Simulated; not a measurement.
A series of calculations on BSiH3Cl2 and related structures

## 1. Relaxation

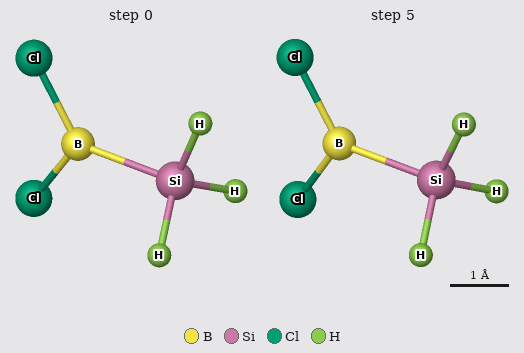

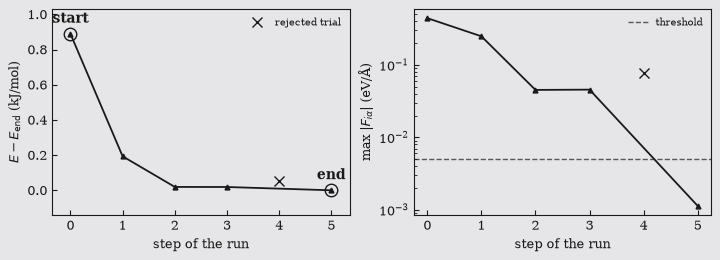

First and last geometry of a relaxation of BSiH$_{3}$Cl$_{2}$, with the history of the run. A ball-and-stick model, seen at a tilt.

Method: RKS PBE0-D4/def2-TZVP.

The input:
```yaml
crystal:
  periodic: [false, false, false]
  atoms:
    - {symbol: B, position_ang: [-1.285992, -0.342521, 0.024103]}
    - {symbol: Si, position_ang: [0.065501, 1.157324, -0.099829]}
    - {symbol: Cl, position_ang: [-0.769837, -2.024377, 0.150489]}
    - {symbol: Cl, position_ang: [-2.997926, -0.050315, 0.013679]}
    - {symbol: H, position_ang: [-0.640932, 2.457461, -0.220986]}
    - {symbol: H, position_ang: [0.902535, 1.147211, 1.127299]}
    - {symbol: H, position_ang: [0.924440, 0.932572, -1.290561]}
basis:
  gaussian: {orbitals: def2-TZVP}
hamiltonian: {xc: pbe0, dispersion: d4}
relax: {f_tol: 0.005, max_steps: 200}
```

Command:
```bash
dft run in.yaml --threads 4 --pin off --events-out ev --progress --plain --max-ram 9574MiB
```

### What do the curves and the structures tell?

It converged. The atom that moves furthest after the best rigid fit is Cl3 (0.044 Å). Largest moves by element: Cl 0.044 Å, H 0.034 Å, Si 0.020 Å, B 0.015 Å. Among the contacts that change: B1–Cl3 1.764 → 1.745 Å, B1–Cl4 1.737 → 1.743 Å. Among the angles between lasting bonds that change: B1–Si2–H5 109.7° → 111.9°. The energy falls by 0.89 kJ/mol in 4 accepted moves (5 points after the start). The largest force component goes from 0.44 to 0.0011 eV/Å. The line search rejected the trial step at point 4 of the run, counted from 0. Cost: 11 s on 4 threads of Arm Neoverse V2, with other jobs on the host.

## 2. Relaxation

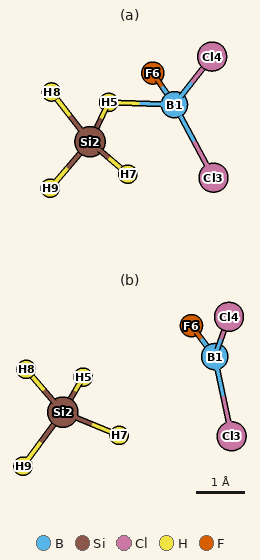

The structure of BSiH₄Cl₂F (started from a transition state, displaced along its imaginary mode) before (top) and after (bottom) a relaxation, at one scale.

Style: ball-and-stick. Shown from a free direction.

Method: RKS PBE0-D4/def2-TZVP.

Input file:
```yaml
crystal:
  periodic: [false, false, false]
  atoms:
    - {symbol: B, position_ang: [-0.488329, -1.045831, 0.204538]}
    - {symbol: Si, position_ang: [0.457129, 1.014046, -0.200555]}
    - {symbol: Cl, position_ang: [-1.174267, -1.417392, -1.423269]}
    - {symbol: Cl, position_ang: [-1.681671, -0.599628, 1.481803]}
    - {symbol: H, position_ang: [0.792743, -0.481063, 0.269447]}
    - {symbol: F, position_ang: [0.467637, -1.883726, 0.604360]}
    - {symbol: H, position_ang: [-0.794030, 1.675294, -0.634792]}
    - {symbol: H, position_ang: [0.981367, 1.692861, 1.004950]}
    - {symbol: H, position_ang: [1.439421, 1.045341, -1.306482]}
basis:
  gaussian: {orbitals: def2-TZVP}
hamiltonian: {xc: pbe0, dispersion: d4}
relax: {f_tol: 0.005, max_steps: 200}
```

Launched with:
```bash
dft run in.yaml --threads 4 --pin off --events-out ev --progress --plain --max-ram 9574MiB
```

### What changed between the two?

The energy falls by 1.612 eV in 19 accepted moves (21 points after the start). The largest force component goes from 3.5 to 0.0018 eV/Å. The line search rejected the trial steps at points 9, 15 of the run, counted from 0. The largest move after the best rigid fit is that of B1, 0.99 Å. By element the largest moves are B 0.99 Å, F 0.94 Å, H 0.79 Å, Si 0.61 Å, Cl 0.45 Å. Among the contacts that change: B1–Si2 2.302 → 3.876 Å, B1–H5 1.402 → 2.888 Å, Si2–Cl3 3.173 → 4.120 Å, Si2–Cl4 3.164 → 4.083 Å. Bonds break, among them: B1–H5 (1.40 → 2.89 Å). Among the angles between lasting bonds that change: H5–Si2–H7 132.8° → 109.3°, H5–Si2–H9 95.7° → 109.1°, H5–Si2–H8 96.6° → 109.1°.

## 3. Reaction

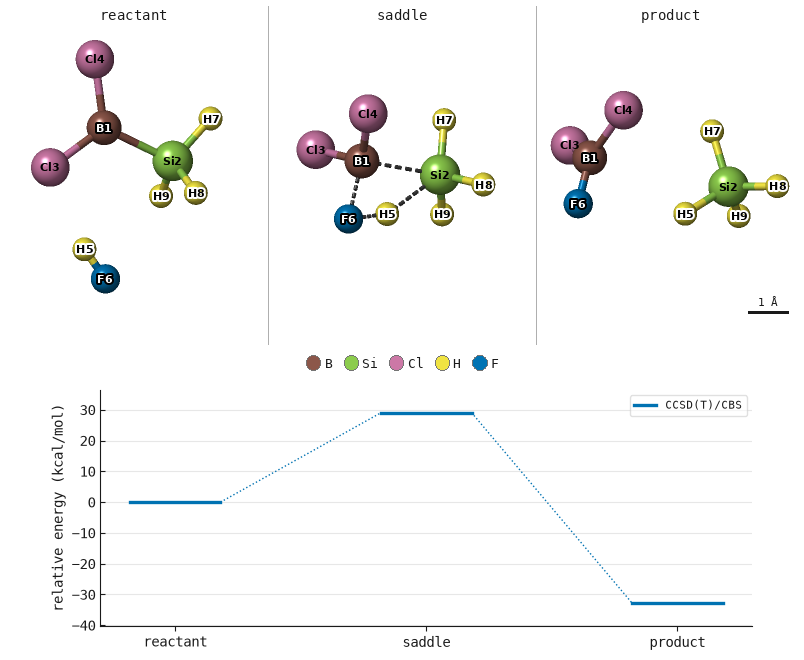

A reaction step of BSiH$_{4}$Cl$_{2}$F, with its energy diagram. The picture is a ball-and-stick view, seen at a tilt. Dashed sticks mark bonds that form or break.

Stationary points at PBE0-D4/def2-TZVP, single-point energies with CCSD(T)/CBS (def2-TZVPP where no basis is named). The energies are electronic, without zero-point or thermal terms, and both ends are the relaxed geometries reached downhill from the saddle, with any fragments still in contact. CCSD(T)/CBS stands for a frozen-core estimate: MP2 correlation extrapolated from def2-TZVPP and def2-QZVPP, CCSD(T) minus MP2 from the smaller set.

> Describe the step and its energetics.

Counted by bonded pieces, the reactant holds HF + SiBH₃Cl₂ and the product holds BCl₂F + SiH₄. From the reactant over the saddle to the product, bonds form: B1–F6 (3.80 → 1.64 → 1.31 Å), Si2–H5 (3.27 → 1.94 → 1.49 Å). Bonds break: B1–Si2 (2.02 → 2.18 → 3.88 Å), H5–F6 (0.93 → 1.11 → 3.01 Å). The saddle has one imaginary mode, 1080i cm⁻¹. The end the product keeps a soft imaginary mode of 29i cm⁻¹, so it isn't quite a minimum. With CCSD(T)/CBS the barrier is 29.1 kcal/mol from the reactant and 62.0 kcal/mol from the product, and the product lies 32.9 kcal/mol below the reactant.
